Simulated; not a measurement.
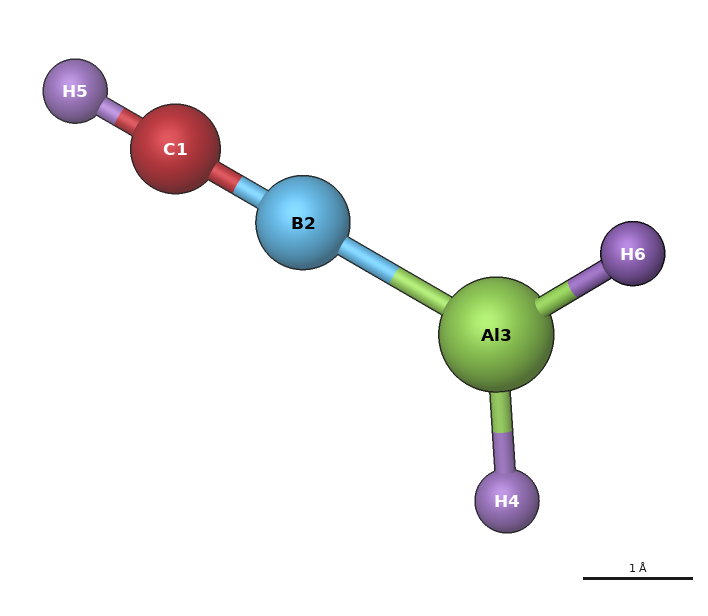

Orthographic view with a scale bar. State: neutral, doublet. Computed geometry: PBE0-D4/def2-TZVP optimisation. No frequency run is at hand to confirm it as a minimum.

Write Cartesian coordinates in Å in the frame of the picture: x to the right, y up, z towards the viewer, origin at the mean of the atomic positions.

```xyz
6
CH3AlB
C   -1.74   1.01  -0.27
B   -0.57   0.33  -0.09
Al   1.21  -0.70   0.19
H    1.30  -2.22  -0.23
H   -2.66   1.54  -0.41
H    2.46   0.05   0.81
```

Timing: the PBE0-D4/def2-TZVP run behind this (6 atoms in its input) took 22 s (wall time) on 2 threads of Arm Neoverse V2. The host was shared, and the program was a development build.
